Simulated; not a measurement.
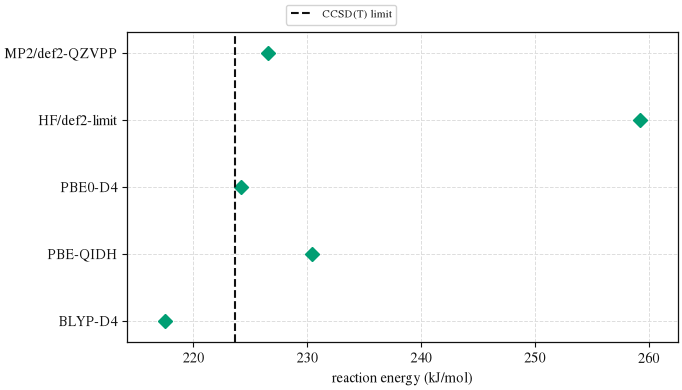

Electronic reaction energy of MgCl₂ ([Cl][Mg][Cl]) + C₂H₆ (CC) → C₂H₅ClMg (C[CH2][Mg][Cl]) + HCl (Cl) (SMILES in brackets) at several levels (functionals in def2-TZVPP unless a basis is named), isolated molecules at PBE0-D4 triple-zeta geometries, minima by their frequencies, no zero-point or thermal terms. The line is frozen-core CCSD(T) at the basis limit (MP2 extrapolated from triple and quadruple zeta, plus CCSD(T) less MP2 in a smaller set). PBE-QIDH holds a correlation term that converges slowly with the basis, so part of the distance to the limit is basis error. No dispersion term is added to PBE-QIDH. The distance of MP2/def2-QZVPP to the limit includes basis error.

### Which level comes closest to the line (CCSD(T) limit), and which misses most?

Closest PBE0-D4 (224.2 kJ/mol), against 223.6 kJ/mol; farthest HF/def2-limit (259.3 kJ/mol).

### What do zero-point energy and temperature add?

Zero-point change −14.3 kJ/mol; at 298.15 K and 1 bar the CCSD(T) limit plus thermal terms gives an enthalpy of reaction of 211.6 and a free energy of 204.9 kJ/mol (harmonic PBE0-D4 modes, ideal gas).

Note: outer-core shells are correlated without core-valence functions, which makes the correlated values less sure; one conformer of each flexible molecule.
